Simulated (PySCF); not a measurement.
**Geometry relaxation, with input and output: CH₄AlN**

- system: CH₄AlN
- method: RKS PBE0-D4/def2-TZVP, density fitting (PySCF 2.14.0)

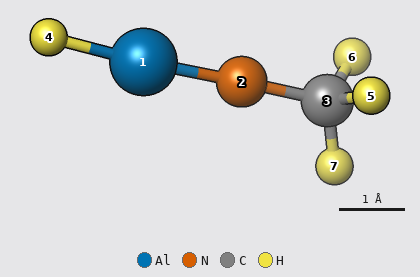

Figure 1. The input geometry (ball-and-stick view, seen at a tilt; atoms are numbered from 1 in the order of the input). Sticks mark near contacts. Bond lengths as drawn: Al–H 1.56 Å, Al–N 1.62 Å, C–H 1.10 Å and C–N 1.41 Å.

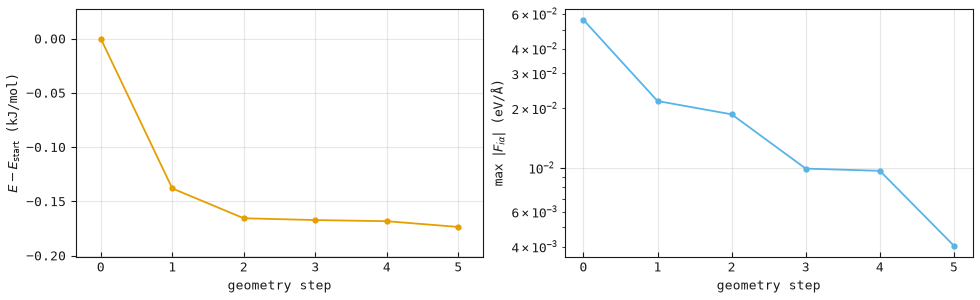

Figure 2. Progress of the relaxation, step by step (the first geometry is step 0 here and step 1 in the log).

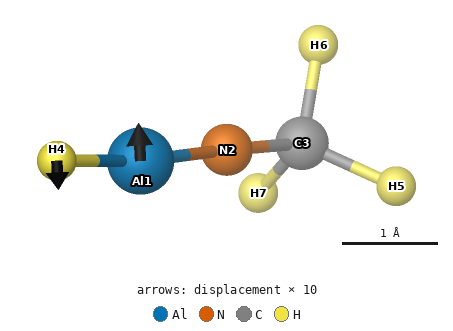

Figure 3. The starting structure with the displacements as black arrows, magnified 10 times (ball-and-stick view, seen at a tilt). The two geometries are laid on each other by the best rigid fit. After 5 geometry steps the energy has fallen by 0.17 kJ/mol. Largest force component: 0.056 eV/Å at the start, 0.004 eV/Å at the end. The largest move after the best rigid fit is that of Al1, 0.041 Å. Largest moves by element: Al 0.041 Å, H 0.031 Å, N 0.005 Å, C 0.002 Å. Among the angles that change: N2–Al1–H4 175.7° → 179.6°. (Atoms are counted from 1 in the order of the input.)

The input and output of the run follow.

## The input
```python
import json, numpy as np
from pyscf import gto, scf, dft, mp, cc
EV, BOHR = 27.211386245988, 0.529177210903
mol = gto.M(atom="""
Al 0.234662 0.006116 1.576303
N -0.989605 -0.829113 0.933792
C -2.046086 -1.545977 0.342704
H 1.380333 0.773873 2.301030
H -2.727590 -0.893458 -0.221660
H -2.659568 -2.070698 1.089070
H -1.687696 -2.309410 -0.362615
""", basis="def2-tzvp", charge=0, spin=0, max_memory=8670, verbose=0)
def mean_field(mol, dm=None):
    mf = dft.RKS(mol, xc="pbe0").density_fit()
    mf.conv_tol = 1e-9; mf.grids.level = 4
    mf.kernel(dm0=dm)
    if not mf.converged: mf = mf.newton().run(mf.mo_coeff, mf.mo_occ)
    assert mf.converged
    return mf
def d4(mol):
    from pyscf.dispersion.dftd4 import DFTD4Dispersion
    real = gto.M(atom=[(mol.atom_pure_symbol(i), mol.atom_coord(i)) for i in range(7)], unit='B', charge=mol.charge, spin=None, basis='def2-svp', verbose=0)
    r = DFTD4Dispersion(real, xc="pbe0", atm=True).get_dispersion(grad=True); return r["energy"], r["gradient"]
def energy_and_gradient(mol, dm=None):
    mf = mean_field(mol, dm); e, g = d4(mol)
    return mf, (mf.e_tot + e) * EV, (mf.nuc_grad_method().kernel()[:7] + g) * EV / BOHR
out = {}
# rational-function steps on a BFGS-updated Hessian; the first Hessian (eV/A^2) comes from GFN2-xTB
H = np.load("h0.npy"); x = mol.atom_coords(unit="A").ravel(); dm = old = None; trust = 0.2; steps = []
for it in range(90):
    mol.set_geom_(x.reshape(-1, 3), unit="A"); mf, e, g = energy_and_gradient(mol, dm); g = g.ravel(); dm = mf.make_rdm1()
    print(f"relax step {it + 1}: E = {e:.6f} eV, largest force component {abs(g).max():.4f} eV/A", flush=True); steps.append([e, x.reshape(-1, 3).tolist(), (-g).reshape(-1, 3).tolist()])
    if abs(g).max() < 0.008: out['converged'] = True; break
    if old is not None:
        s, z = x - old[0], g - old[1]
        if s @ z > 1e-8: H = H + np.outer(z, z) / (s @ z) - np.outer(H @ s, H @ s) / (s @ H @ s)
        trust = max(0.03, trust / 2) if e > old[2] + 1e-4 else min(0.35, trust * 1.3)
    w, V = np.linalg.eigh(H); w = np.maximum(abs(w), 0.08); f = V.T @ g; M = np.diag(np.append(w, 0.0)); M[-1, :-1] = M[:-1, -1] = f
    dx = V @ (-f / (w - np.linalg.eigvalsh(M)[0])); big = np.linalg.norm(dx.reshape(-1, 3), axis=1).max(); dx *= min(1, trust / big)
    old = (x, g, e); x = x + dx
out.update(energy=e, forces=steps[-1][2], positions=steps[-1][1], steps=steps)
out['s2'] = mf.spin_square()[0]; out['nelec'] = mol.nelec
print(f"Total energy {out['energy']:.6f} eV, <S^2> {out['s2']:.4f}")
json.dump(out, open("out.json", "w"), default=float)
```

Launched with:
```bash
OMP_NUM_THREADS=4 python run.py
```

## Output
```
relax step 1: E = -9182.377884 eV, largest force component 0.0560 eV/A
relax step 2: E = -9182.379315 eV, largest force component 0.0218 eV/A
relax step 3: E = -9182.379600 eV, largest force component 0.0186 eV/A
relax step 4: E = -9182.379617 eV, largest force component 0.0099 eV/A
relax step 5: E = -9182.379628 eV, largest force component 0.0097 eV/A
relax step 6: E = -9182.379683 eV, largest force component 0.0040 eV/A
Total energy -9182.379683 eV, <S^2> 0.0000
```

## Trajectory as extended XYZ (Å, eV, eV/Å), 6 frames, from step=1 to step=6
```
7
Properties=species:S:1:pos:R:3:forces:R:3 step=1 energy=-9182.37788
Al    0.2347    0.0061    1.5763   -0.0263  -0.0242   0.0421
N    -0.9896   -0.8291    0.9338   -0.0121  -0.0112   0.0210
C    -2.0461   -1.5460    0.3427    0.0022   0.0074  -0.0560
H     1.3803    0.7739    2.3010    0.0116   0.0124  -0.0340
H    -2.7276   -0.8935   -0.2217    0.0066  -0.0031   0.0091
H    -2.6596   -2.0707    1.0891    0.0186   0.0124   0.0078
H    -1.6877   -2.3094   -0.3626   -0.0009   0.0057   0.0103
7
Properties=species:S:1:pos:R:3:forces:R:3 step=2 energy=-9182.37932
Al    0.2273   -0.0023    1.5964   -0.0070  -0.0076   0.0218
N    -0.9930   -0.8330    0.9413    0.0007   0.0007  -0.0067
C    -2.0467   -1.5469    0.3415    0.0029   0.0011   0.0146
H     1.3863    0.7795    2.2849   -0.0015   0.0008  -0.0165
H    -2.7248   -0.8914   -0.2224   -0.0019   0.0042  -0.0033
H    -2.6627   -2.0730    1.0847    0.0031   0.0029  -0.0059
H    -1.6849   -2.3081   -0.3635    0.0033  -0.0026  -0.0039
7
Properties=species:S:1:pos:R:3:forces:R:3 step=3 energy=-9182.37960
Al    0.2212   -0.0093    1.6121    0.0017   0.0007   0.0062
N    -0.9954   -0.8360    0.9457    0.0006   0.0008  -0.0022
C    -2.0480   -1.5484    0.3427    0.0069   0.0065  -0.0186
H     1.3894    0.7823    2.2727   -0.0037  -0.0027  -0.0011
H    -2.7227   -0.8901   -0.2227   -0.0013  -0.0059   0.0031
H    -2.6678   -2.0768    1.0803    0.0012   0.0000   0.0092
H    -1.6827   -2.3070   -0.3639   -0.0058   0.0001   0.0036
7
Properties=species:S:1:pos:R:3:forces:R:3 step=4 energy=-9182.37962
Al    0.2204   -0.0101    1.6124   -0.0035  -0.0028   0.0025
N    -0.9960   -0.8365    0.9454    0.0038   0.0038  -0.0099
C    -2.0484   -1.5487    0.3419   -0.0020  -0.0016   0.0023
H     1.3879    0.7809    2.2738    0.0022   0.0013   0.0023
H    -2.7239   -0.8911   -0.2230   -0.0003  -0.0005   0.0010
H    -2.6675   -2.0767    1.0807   -0.0003  -0.0003   0.0008
H    -1.6840   -2.3079   -0.3643   -0.0004  -0.0003   0.0010
7
Properties=species:S:1:pos:R:3:forces:R:3 step=5 energy=-9182.37963
Al    0.2193   -0.0111    1.6125   -0.0024  -0.0021   0.0031
N    -0.9969   -0.8372    0.9446    0.0036   0.0036  -0.0097
C    -2.0495   -1.5496    0.3418   -0.0016  -0.0014   0.0046
H     1.3868    0.7798    2.2743    0.0007   0.0004   0.0012
H    -2.7253   -0.8922   -0.2230   -0.0007   0.0004   0.0003
H    -2.6682   -2.0774    1.0811   -0.0005  -0.0004   0.0003
H    -1.6855   -2.3091   -0.3643    0.0003  -0.0008   0.0002
7
Properties=species:S:1:pos:R:3:forces:R:3 step=6 energy=-9182.37968
Al    0.2132   -0.0168    1.6149   -0.0001  -0.0004   0.0031
N    -1.0004   -0.8400    0.9388    0.0005   0.0008  -0.0040
C    -2.0548   -1.5540    0.3410    0.0003  -0.0001   0.0039
H     1.3810    0.7740    2.2766   -0.0004  -0.0002  -0.0010
H    -2.7323   -0.8980   -0.2232   -0.0015   0.0018  -0.0012
H    -2.6713   -2.0804    1.0831   -0.0004  -0.0004   0.0006
H    -1.6927   -2.3148   -0.3645    0.0011  -0.0018  -0.0014
```

## Key numbers

| quantity | value |
| --- | --- |
| outcome | converged |
| total energy | −9182.3797 eV |
| largest force (length of the vector) at the end | 0.004 eV/Å |
| hardware | 4 threads of Intel Xeon @ 2.50GHz, 180 GiB of memory available, shared host |
| wall time | 67 s (CPU time 3.7 min) |
| peak memory | 1.2 GiB |
